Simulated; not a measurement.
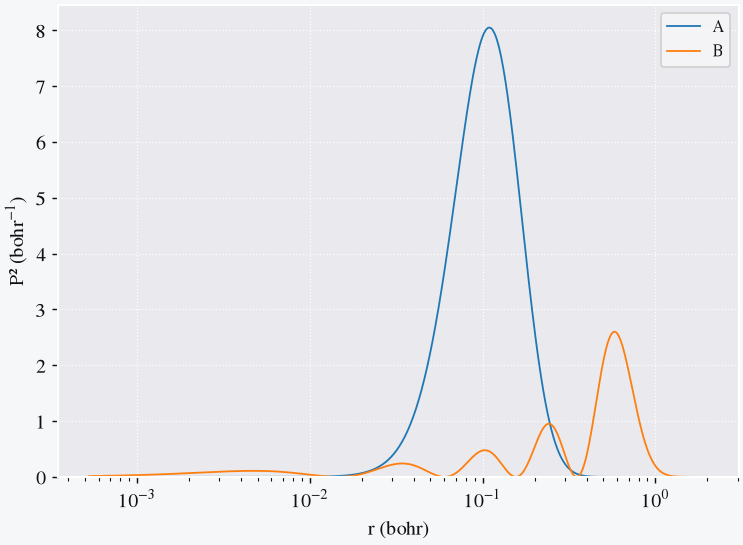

System: Am²⁷⁺ (Z = 95, 68 electrons), configuration [Xe] 4f14. Level of theory: scalar-relativistic Kohn-Sham, PBE, spin-unpolarised, spherical densities, finite nucleus. Computed with the in-house radial solver.

```
Z 95
configuration [Xe] 4f14
relativity scalar-relativistic
functional pbe,pbe
spin unpolarised
nucleus finite rms 5.9048 fm
c 137.035999084
```

The plot shows the radial probability densities P² of 3d and 5s.

> Which curve belongs to which orbital?

A is 3d; B is 5s. 3d: outer maximum at 0.109 bohr, ⟨r⟩ = 0.133 bohr, 0 nodes, eigenvalue −4638 eV; 5s: outer maximum at 0.580 bohr, ⟨r⟩ = 0.593 bohr, 4 nodes, eigenvalue −996.6 eV.

The run behind this took 2.8 s of wall time on one thread (processor not recorded).
